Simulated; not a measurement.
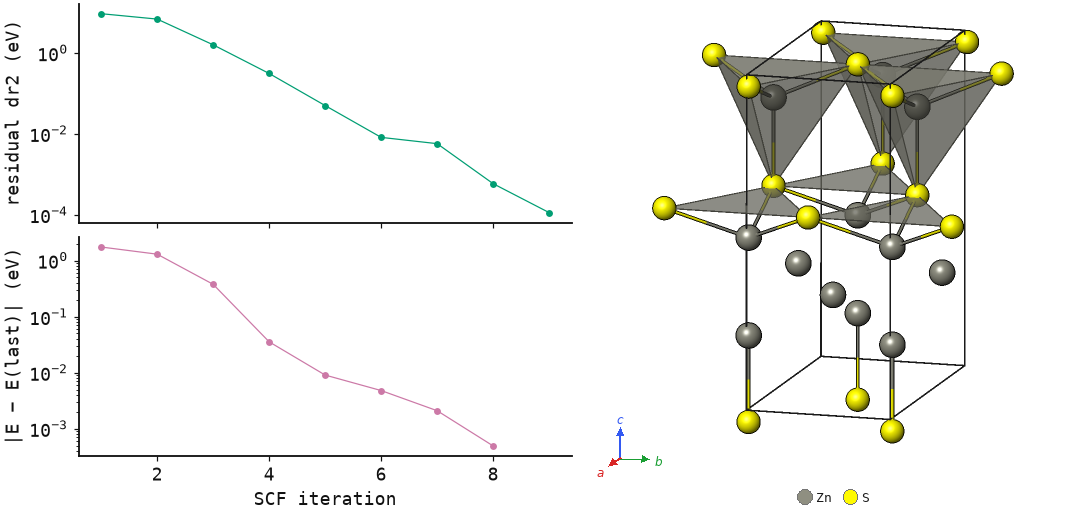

Beside the plot: the structure in its conventional cell.

The plot shows the SCF iterations of a calculation: density residual dr2, distance of the Harris–Foulkes energy from its last value.

Zn2S (6 atoms in the cell), run with an electronic-structure code.

```
crystal:
  lattice:
    - [3.4003675429, -1.9623735356, 0.0110872732]
    - [3.4003675429, 1.9623735356, 0.0110872732]
    - [-0.0430900017, 0.0, 8.9804366487]
  atoms:
    - { symbol: Zn, position: [0.3618532605, 0.3618532605, 0.1255537679] }
    - { symbol: Zn, position: [0.0293548535, 0.0293548535, 0.7819768668] }
    - { symbol: Zn, position: [0.0286712895, 0.0286712895, 0.4898613235] }
    - { symbol: Zn, position: [0.6959011293, 0.6959011293, 0.6737922365] }
    - { symbol: S, position: [0.3618156895, 0.3618156895, 0.3891565716] }
    - { symbol: S, position: [0.0283922419, 0.0283922419, 0.0396592339] }
kpoints:
  mp_grid: { grid: [12, 12, 4] }
hamiltonian:
  xc: rpbe
  pseudopotentials: { kind: paw_fr }
  dispersion: d4
scf:
  occupations: { method: gaussian, width: 0.1 }
output:
  forces: true
  eigenvalues: true
  stress: true
magnetization:
  noncollinear: true
  spin_orbit: true
```

Launched with:
```bash
dft run input.yaml --threads 1 --pin off --max-ram 2560MiB --backend cpu --events-out ev --progress --plain --runs-dir out
```

Did the calculation converge?

Answer. It did not finish: the time limit cut it off after 9 iterations. The residual is still falling at the last step (down to 1.1 × 10⁻⁴). From the first spectrum the program read the system as a metal and chose the Kerker preconditioner.

What is the residual at the start and at the end?

Answer. It starts near 9 and ends near 10⁻⁴ eV.

The run behind this (6 atoms in its input) was stopped at its time limit after 3.2 min of wall time on one thread of Intel Xeon 6975P-C (Granite Rapids), with a peak memory of 2.1 GiB. The host was shared, so the time is rough. The program was a development build.
